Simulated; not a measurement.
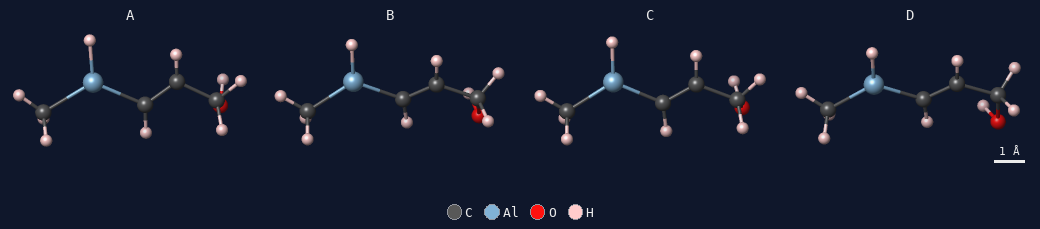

4 geometries from one relaxation of C4H9AlO, in shuffled order. Style: ball-and-stick. Shown from a free direction.

The run prepares the start of a later molecular dynamics calculation, from a guessed geometry.

Theory: RKS PBE0/STO-3G. Set-up: no spin polarisation; force threshold 0.02 eV/Å; at most 40 steps.

Question: Order the frames from highest to lowest energy.

Answer: A, C, B, D. They are steps 0, 6, 13, 25, at +25.4 kcal/mol, +1.71 kcal/mol, +0.62 kcal/mol relative to the last. The energy falls by 25.4 kcal/mol in 23 accepted moves (25 points after the start). Largest force component: 5.1 eV/Å at the start, 0.011 eV/Å at the end. The line search rejected the trial steps at points 3, 15 of the run, counted from 0. The largest move after the best rigid fit is that of an H atom, 1.12 Å. Largest moves by element: H 1.12 Å, O 0.61 Å, C 0.23 Å, Al 0.15 Å. Among the contacts that change: Al–C 2.025 → 1.907 Å, Al–C 1.993 → 1.894 Å, Al–H 1.592 → 1.499 Å, C–H 1.030 → 1.100 Å. Among the angles between lasting bonds that change: C–C–H 124.6° → 114.5°, C–C–C 115.5° → 124.9°, H–C–H 115.1° → 107.3°. Among other motions, groups turn about C–C by about 55°.

Limits of the set-up: STO-3G is a minimal basis, so the numbers are rough.

Cost: the PBE0/STO-3G relaxation behind this (15 atoms in its input) needed 76 s of wall time on one thread of Arm Neoverse V2, with a peak memory of 0.13 GiB. The command was `dft run input.yaml --threads 1 --pin off --max-ram 2048MiB --backend cpu --events-out ev --progress --plain --runs-dir out`. The host was shared, so the time is rough. The program was a development build.
